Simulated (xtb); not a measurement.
**Polarizability calculation, with input and output: Si$_{2}$H$_{4}$ClO$_{2}$F**

System: Si$_{2}$H$_{4}$ClO$_{2}$F.
Method: PTB (xtb 6.7.1 later snapshot).

The geometry comes from this level: PBE0-D4/def2-TZVP.

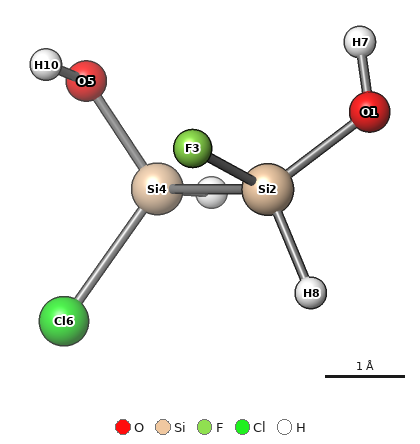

**Figure 1.** The input geometry (ball-and-stick view, seen at an oblique angle; atoms are numbered from 1 in the order of the input).

**The input (start.xyz)**
```
10

O      0.08080000    -0.92590000     2.10190000
Si    -0.56960000     0.18460000     1.09380000
F      0.11040000     1.62010000     1.33590000
Si    -0.13510000    -0.25890000    -1.17660000
O      1.41260000     0.14170000    -1.54860000
Cl    -1.48580000     0.86030000    -2.26250000
H      0.98820000    -1.20470000     1.96970000
H     -1.99420000     0.28350000     1.47570000
H     -0.28480000    -1.67090000    -1.59290000
H      1.70280000     1.03080000    -1.33290000
```

Machine: 1 thread of Arm Neoverse N1, 98 GiB of memory available, shared host.

Command:
```bash
xtb start.xyz --alpha --ptb | tee run.log
```

**The program's output**
```
* xtb version 6.7.1
   ID    Z sym.   atoms
    1    8 O      1, 5
    2   14 Si     2, 4
    3    9 F      3
    4   17 Cl     6
    5    1 H      7-10

           -------------------------------------------------
          |                Calculation Setup                |
           -------------------------------------------------

          program call               : xtb start.xyz --alpha --ptb
          coordinate file            : start.xyz
          omp threads                :                     1

           -------------------------------------------------
          |                      P T B                      |
           -------------------------------------------------

                              @@@ @

          ...................................................
          :                      SETUP                      :
          :.................................................:
          :  # atomic orbitals                  98          :
          :  # shells                           42          :
          :  # electrons                        38          :
          :  # open shells                       0          :
          :  max. iterations                     2          :
          :  Hamiltonian                       PTB          :
          :  PC potential                    false          :
          :  electronic temp.          300.0000000     K    :
          :  -> integral cutoff          0.2500000E+02      :
          :  verbosity level                     2          :
          ...................................................

          --- Calculation progress: ---
              1st iteration...
              2nd iteration...
          --- Two-step SCF done. ---

           -------------------------------------------------
          |                Property Printout                |
           -------------------------------------------------

    * Orbital Energies and Occupations

         #    Occupation            Energy/Eh            Energy/eV
      -------------------------------------------------------------
         1        2.0000           -1.3437380             -36.5650
       ...           ...                  ...                  ...
         7        2.0000           -0.6297301             -17.1358
         8        2.0000           -0.6055383             -16.4775
         9        2.0000           -0.6022487             -16.3880
        10        2.0000           -0.5717443             -15.5580
        11        2.0000           -0.5488130             -14.9340
        12        2.0000           -0.5341193             -14.5341
        13        2.0000           -0.5141180             -13.9899
        14        2.0000           -0.4897606             -13.3271
        15        2.0000           -0.4789093             -13.0318
        16        2.0000           -0.4679997             -12.7349
        17        2.0000           -0.4472438             -12.1701
        18        2.0000           -0.4291097             -11.6767
        19        2.0000           -0.3545159              -9.6469 (HOMO)
        20                          0.0743398               2.0229 (LUMO)
        21                          0.0965452               2.6271
        22                          0.1498990               4.0790
        23                          0.1714312               4.6649
        24                          0.1877212               5.1082
        25                          0.2085711               5.6755
        26                          0.2169764               5.9042
        27                          0.2484510               6.7607
        28                          0.2501122               6.8059
        29                          0.2892580               7.8711
        30                          0.3334076               9.0725
       ...                                ...                  ...
        98                        174.5137310            4748.7603
      -------------------------------------------------------------
                  HL-Gap            0.4288557 Eh           11.6698 eV
             Fermi-level            0.0000000 Eh            0.0000 eV

    * Atomic partial charges (q)     Shell populations (p)
    ------------------------------------------------------------------------------------
      #  sym   q                     1          2          3          4          5
    ------------------------------------------------------------------------------------
      1  O    -0.30545               1.08785    0.37782    3.47704    1.33313    0.02961
      2  Si    0.67472               0.61760    0.16737    1.52377    0.37383    0.64270
      3  F    -0.34373               1.33301    0.47911    3.97213    1.54329    0.01618
      4  Si    0.51573               0.65669    0.17935    1.63903    0.44305    0.56614
      5  O    -0.30717               1.08863    0.37823    3.46258    1.34646    0.03127
      6  Cl   -0.17485               1.32236    0.51902    4.09539    1.20073    0.03735
      7  H     0.04618               0.54911    0.08983    0.31489
      8  H    -0.07388               0.77028    0.24407    0.05953
      9  H    -0.07606               0.77011    0.24108    0.06487
     10  H     0.04450               0.54980    0.09291    0.31279
    ------------------------------------------------------------------------------------
      total:   0.00000

Wiberg/Mayer (AO) data.
largest (>0.10) Wiberg bond orders for each atom

 ---------------------------------------------------------------------------
     #   Z sym  total        # sym  WBO       # sym  WBO       # sym  WBO
 ---------------------------------------------------------------------------
     1   8      2.120 --     7      1.059     2      1.005
     2  14      3.750 --     1      1.005     3      0.973     8      0.939
                             4      0.799
     3   9      1.061 --     2      0.973
     4  14      3.691 --     5      1.012     9      0.954     6      0.879
                             2      0.799
     5   8      2.143 --    10      1.057     4      1.012
     6  17      0.968 --     4      0.879
     7   1      1.129 --     1      1.059
     8   1      1.054 --     2      0.939
     9   1      1.065 --     4      0.954
    10   1      1.132 --     5      1.057
 ---------------------------------------------------------------------------

Topologies differ in total number of bonds
Writing topology from bond orders to xtbtopo.mol

 --------------------------------------
    Molecular dipole moment (a.u.)
    X        Y        Z
 --------------------------------------
    0.5253  -0.0994   0.0737
 --------------------------------------
    Total dipole moment (a.u. / Debye):
    0.5397   1.3718

 --------------------------------------
    Molecular quadrupole tensor: (a.u.)
         X         Y         Z
    X    4.2833
    Y    3.1676    2.5011
    Z    1.5323   -0.7285   -6.7843

 --------------------------------------
    Numerical polarizability tensor: (a.u.)
         X         Y         Z
    X   62.4578   -4.0720    3.3346
    Y   -4.0720   58.2233   -3.6662
    Z    3.3346   -3.6662   57.9587
 --------------------------------------
    Total isotropic dipole polarizability (a.u. / Å³):
   59.5466   8.8239

------------------------------------------------------------------------
------------------------------------------------------------------------
 total:
 *  cpu-time:     0 d,  0 h,  0 min,  0.064 sec
 * ratio c/w:     0.999 speedup
 SCF:
 *  cpu-time:     0 d,  0 h,  0 min,  0.063 sec
 * ratio c/w:     0.999 speedup
```

**Standard error**
```
normal termination of xtb
```

**Results in brief**

```csv
quantity,value
outcome,converged
electrons treated,38
HOMO,−9.65 eV
LUMO,2.02 eV
dipole moment,1.37 D
peak memory,0.072 GiB
```
